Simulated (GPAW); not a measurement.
**1 ML Cr on Cu(111), fcc site, 3 substrate layers: which magnetic order is lowest**

Wanted: the moments of 1 ML Cr on Cu(111), fcc site, 3 substrate layers and the energy of each order that was tried.

Method: PBE; plane waves with GPAW's PAW setups, scalar-relativistic, in GPAW 26.7.0.

## (1) The structure

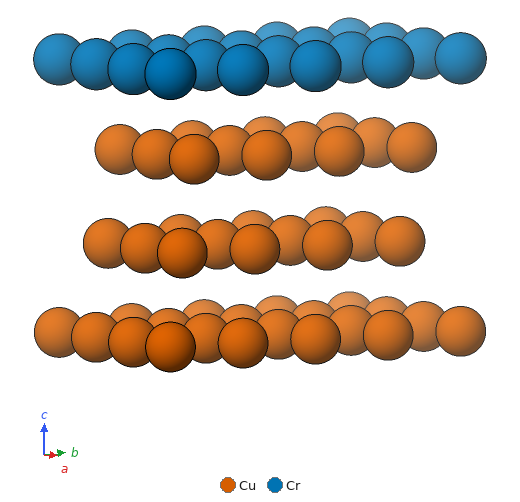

Start, viewed from the side, with the c axis up; copper orange, chromium blue. 3×4×1 cells are drawn. Some periodic images of atoms are drawn too.

The cell holds 4 atoms: 3 Cu and 1 Cr. Cell: a = 2.556 Å, b = 2.556 Å, c = 20.264 Å, α = 90.0°, β = 90.0°, γ = 120.0°. pseudomorphic film on the substrate's lattice, hard-sphere layer spacings, unrelaxed, 14 A of vacuum. Vacuum lies along c.

## (2) Run 1 (ferro +)

Parallel moments need no larger cell; this start tests for a ferromagnetic state only.

Input file order1.py:

```python
import json
import numpy as np
from ase import Atoms
from ase.parallel import paropen, parprint
from gpaw import GPAW

atoms = Atoms(['Cu', 'Cu', 'Cu', 'Cr'],
    cell=[[2.556191, 0.0, 0.0],
         [-1.278096, 2.213726, 0.0],
         [0.0, 0.0, 20.263696]],
    scaled_positions=[[0.0, 0.0, 0.345445],
         [0.666667, 0.333333, 0.448443],
         [0.333333, 0.666667, 0.551441],
         [0.0, 0.0, 0.654555]],
    pbc=True,
    magmoms=[0.0, 0.0, 0.0, 2.5])
atoms.calc = GPAW(mode={'name': 'pw', 'ecut': 500},
    xc='PBE',
    kpts={'size': (16, 16, 1), 'gamma': True},
    occupations={'name': 'fermi-dirac', 'width': 0.05},
    convergence={'density': 1e-05, 'energy': 1e-05},
    maxiter=250,
    symmetry={'tolerance': 1e-4},
    txt='order1.txt')
e = atoms.get_potential_energy(force_consistent=True)
res = {'free_energy': e, 'energy_sigma0': atoms.get_potential_energy(), 'fermi_energy': atoms.calc.get_fermi_level()}
res['moments'] = atoms.get_magnetic_moments().tolist()
res['total'] = atoms.get_magnetic_moment()
parprint('site moments (muB):', np.round(res['moments'], 3))
parprint(f"total moment: {res['total']:.3f} muB")
parprint(f'free energy: {e:.6f} eV')
atoms.calc.write('order1.gpw')
with paropen('results.json', 'w') as f:
    json.dump(res, f)
```

Launch:

```
> OMP_NUM_THREADS=1 mpirun -n 4 gpaw python order1.py > order1.log
```

The program printed:

```text
site moments (muB): [ 0.  0. -0. -0.]
total moment: -0.000 muB
free energy: -18.303579 eV

--- order1.txt ---
Input parameters:
  mode=PW(ecut=500),
  convergence={'density': 1e-05, 'energy': 1e-05},
  kpts=MonkhorstPack(size=(16, 16, 1), gamma=True),
  maxiter=250,
  occupations=Occupations(name='fermi-dirac', width=0.05),
  symmetry=Symmetry(tolerance=0.0001),
  xc=XC(name='PBE')

Diagonalizing LCAO Hamiltonian
Converting LCAO to pw mode

       Cr

        Cu

           Cu

       Cu

Atoms  # Å, Bohr magnetons
|   | symbol |         x |        y |         z |    initial magnetic moments |
|---|--------|-----------|----------|-----------|-----------------------------|
| 0 |     Cu |  0.000000 | 0.000000 |  6.999992 | ( 0.0000,  0.0000,  0.0000) |
| 1 |     Cu |  1.278097 | 0.737908 |  9.087113 | ( 0.0000,  0.0000,  0.0000) |
| 2 |     Cu | -0.000002 | 1.475818 | 11.174233 | ( 0.0000,  0.0000,  0.0000) |
| 3 |     Cr |  0.000000 | 0.000000 | 13.263704 | ( 0.0000,  0.0000,  2.5000) |

Unit cell  # Å
| periodic |         x |        y |         z |   lengths |     angles |
|----------|-----------|----------|-----------|-----------|------------|
|      yes |  2.556191 | 0.000000 |  0.000000 |  2.556191 |  90.000000 |
|      yes | -1.278096 | 2.213726 |  0.000000 |  2.556191 |  90.000000 |
|      yes |  0.000000 | 0.000000 | 20.263696 | 20.263696 | 120.000014 |

Number of symmetries: 6

BZ-sampling:
  Number of BZ points: 256
  Number of IBZ points: 30

  Monkhorst-Pack size: [16, 16, 1]
  Monkhorst-Pack shift: [0.03125, 0.03125, 0.0]

K-points  # in reciprocal-cell coordinates
|     |                                coordinates |     weight |
|-----|--------------------------------------------|------------|
|   0 | (  0.00000000,   0.00000000,   0.00000000) | 0.00390625 |
|   1 | (  0.06250000,   0.00000000,   0.00000000) | 0.02343750 |
|   2 | (  0.12500000,  -0.06250000,   0.00000000) | 0.02343750 |
|   3 | (  0.12500000,   0.00000000,   0.00000000) | 0.02343750 |
|   4 | (  0.18750000,  -0.06250000,   0.00000000) | 0.04687500 |
|   5 | (  0.18750000,   0.00000000,   0.00000000) | 0.02343750 |
|   6 | (  0.25000000,  -0.12500000,   0.00000000) | 0.02343750 |
|   7 | (  0.25000000,  -0.06250000,   0.00000000) | 0.04687500 |
|   8 | (  0.25000000,   0.00000000,   0.00000000) | 0.02343750 |
|   9 | (  0.31250000,  -0.12500000,   0.00000000) | 0.04687500 |
| ... |                                            |            |
|  29 | (  0.50000000,   0.50000000,   0.00000000) | 0.01171875 |

Plane wave coefficients: 2935
Cutoff: 500.0 eV

Spin-components: 2 (collinear spins)
Bands:           29
Projectors:      24
Spin-degeneracy: 1
Datatype:        complex128

Parallelization:
  kpt:    4
  domain: 1
  band:   1

Density:
  Valence electrons: 39.0
  Components: 2
  Grid points: [ 14  14 105]
  Charge: 0.0  # |e|

Potential:
  Grid points: [ 14  14 105]

species:
  Cu:
    name:    Copper
    Z:       29.0
    valence: 11
    core:    18
    charge:  0.0  # [|e|]
    compensation charges:
      type: gauss
      rc: 0.33  # [Å]
      lmax: 2
    cutoffs:
      filter: 2.06  # [Å]
      core: 2.43  # [Å]
    projectors
    | kind |    occ | energy [eV] | rcut [Å] |
    |------|--------|-------------|----------|
    |   4s |  1.000 |      -4.609 |    1.164 |
    |   4p |  0.000 |      -0.698 |    1.164 |
    |   3d | 10.000 |      -5.039 |    1.058 |
    |    s |        |      22.603 |    1.164 |
    |    p |        |      26.513 |    1.164 |
    |    d |        |      22.172 |    1.058 |

    Using partial waves for Cu as LCAO basis

  Cr:
    name:    Chromium
    Z:       24.0
    valence: 6
    core:    18
    charge:  0.0  # [|e|]
    compensation charges:
      type: gauss
      rc: 0.35  # [Å]
      lmax: 2
    cutoffs:
      filter: 2.14  # [Å]
      core: 3.04  # [Å]
    projectors
    | kind |    occ | energy [eV] | rcut [Å] |
    |------|--------|-------------|----------|
    |   4s |  1.000 |      -4.007 |    1.164 |
    |   4p |  0.000 |      -0.989 |    1.217 |
    |   3d |  5.000 |      -2.913 |    1.111 |
    |    s |        |      23.205 |    1.164 |
    |    p |        |      26.223 |    1.217 |
    |    d |        |      24.299 |    1.111 |

    Using partial waves for Cr as LCAO basis

Reference energy: -163646.732973  # eV

eigensolver:
  PPCG
  Converge bands: occupied
  niter=2

density mixing:
  MSR1-Mixer
  Pratt-step length: 0.05
  Maximum mixing coefficient: 0.75
  Old densities: 10
  SVD Regularization: 0.005
  Good broyden scale: 1.0
  Trust region scale: 1.0
  Backstep threshold: 4.0
  History deletion threshold: 6.0
  Fourier metric: weight=20.0, sigma=0.015

occupation numbers:
  Fermi-Dirac:
    width: 0.0500  # eV

poisson solver:
  ecut: 4000.0  # eV

xc functional:
  name: PBE with 2 nearest neighbor stencil

convergence criteria:
- Maximum integral of absolute [dens]ity change: 1e-05 electrons / valence electron
- Maximum [total energy] change in last 3 cyles: 1e-05 eV / valence electron
- Maximum integral of absolute [eigenst]ate change: 4e-08 eV^2 / valence electron
maximum number of iterations: 250

SCF iterations
|iter     |      energy | eigst |  dens |  magmom |
|---------|-------------|-------|-------|---------|
|iter:   1|       0s |  -47.796104 | +0.33 |       |  +2.4875|
|iter:   2|       4s | -146.290503 | +1.28 | -0.35 |  +2.3776|
|iter:   3|       9s |  -28.514902 | +0.46 | -0.19 |  +2.3538|
|iter:   4|      13s |  -19.822914 | -0.01 | -0.70 |  +2.3300|
|iter:   5|      17s |  -19.978407 | -0.51 | -0.97 |  +2.2899|
|iter:   6|      22s |  -18.654020 | -1.38 | -0.88 |  +2.2477|
|iter:   7|      25s |  -18.546371 | -1.73 | -1.22 |  +2.1708|
|iter:   8|      28s |  -18.409890 | -2.40 | -1.30 |  +2.1122|
|iter:   9|      31s |  -18.212659 | -2.01 | -1.39 |  +1.9892|
|iter:  10|      35s |  -18.262897 | -2.71 | -1.63 |  +1.8276|
[... 23 iterations left out ...]
|iter:  34|     114s |  -18.291170 | -4.23 | -3.20 |  +0.0109|
|iter:  35|     117s |  -18.291010c| -4.54 | -3.30 |  -0.0635|
|iter:  36|     121s |  -18.291115c| -4.99 | -3.34 |  -0.0269|
|iter:  37|     124s |  -18.291136c| -4.95 | -3.91 |  +0.0155|
|iter:  38|     127s |  -18.291149c| -5.61 | -3.91 |  -0.0052|
|iter:  39|     131s |  -18.291152c| -6.41 | -4.13 |  +0.0004|
|iter:  40|     134s |  -18.291147c| -6.72 | -4.31 |  -0.0050|
|iter:  41|     138s |  -18.291147c| -6.72 | -4.39 |  +0.0008|
|iter:  42|     141s |  -18.291149c| -7.92c| -4.76 |  +0.0003|
|iter:  43|     143s |  -18.291148c| -7.67c| -5.04c|  -0.0001|

Converged in 43 steps
Energy contributions relative to reference atoms: (reference = -163646.732973)

Energy contributions:
  Kinetic:         -58.004899
  Coulomb:          43.345968
  Zero:              0.377643
  External:          0.000000
  Xc:               -3.997430
  Entropy:          -0.024862
  Spinorbit:         0.000000
  ----------------------------
  Free energy:     -18.303579
  Extrapolated:    -18.291148

dipole moment: (-5.919806, -10.231890, -0.041917)  # |e|*Ang

Total magnetic moment: (0.000000, 0.000000, -0.000120)

Local magnetic moments
|        x |        y |         z |
|----------|----------|-----------|
| 0.000000 | 0.000000 |  0.000003 |  # Cu   0
| 0.000000 | 0.000000 |  0.000001 |  # Cu   1
| 0.000000 | 0.000000 | -0.000001 |  # Cu   2
| 0.000000 | 0.000000 | -0.000078 |  # Cr   3

Fermi level: 0.727
Eigenvalues  # (at kpt = [0.000, 0.000, 0.000])
| band index |      eig [eV] | occ [0-1] |      eig [eV] | occ [0-1] |
|------------|---------------|-----------|---------------|-----------|
|          0 |        -8.090 |     1.000 |        -8.090 |     1.000 |
|        ... |               |           |               |           |
|         14 |        -1.293 |     1.000 |        -1.293 |     1.000 |
|         15 |        -1.293 |     1.000 |        -1.293 |     1.000 |
|         16 |        -1.076 |     1.000 |        -1.076 |     1.000 |
|         17 |        -0.906 |     1.000 |        -0.906 |     1.000 |
|         18 |        -0.906 |     1.000 |        -0.906 |     1.000 |
|         19 |         0.046 |     1.000 |         0.046 |     1.000 |
|         20 |         0.682 |     0.712 |         0.682 |     0.712 |
|         21 |         0.682 |     0.712 |         0.682 |     0.712 |
|         22 |         0.761 |     0.337 |         0.761 |     0.338 |
|         23 |         2.165 |     0.000 |         2.164 |     0.000 |
|         24 |         2.165 |     0.000 |         2.164 |     0.000 |
|         25 |         5.220 |     0.000 |         5.220 |     0.000 |
|         26 |         5.583 |     0.000 |         5.583 |     0.000 |
|         27 |         6.975 |     0.000 |         6.975 |     0.000 |
|         28 |         7.414 |     0.000 |         7.414 |     0.000 |

No gap
No difference between direct/indirect transitions
```

The job ended after 2.6 min (4 MPI ranks of Intel Xeon Platinum 8259CL at 2.50GHz (Skylake/Cascade Lake), shared host; peak memory 0.92 GiB).

Spin moment in the augmentation sphere by atom:

| atom | spin moment in the augmentation sphere (μB) |
| --- | --- |
| Cu1 | 0.0000 |
| Cu2 | 0.0000 |
| Cu3 | 0.0000 |
| Cr4 | -0.0001 |

Read from the output:

| Item | Value |
| --- | --- |
| final state | non-magnetic |

After 43 cycles the seed has died away: no moment is left.

(Continued in part 2 of 2.)

[Logs and program files are shortened in this print: banners, set-up blocks, solver, clock and traceback lines can be left out without a mark of their own.]

[Logs are printed without paths, hosts, clocks, repeated set-up lines and the standing remarks that a program may print on its own settings, such as how far it seeks lower states.]

[Hosts, paths, dates, database ids (printed as entryN), source tags and the programs' standing remarks are cut or masked in the printed files.]

[Where a cell is said to come from a database of computed structures, the database is the Materials Project.]
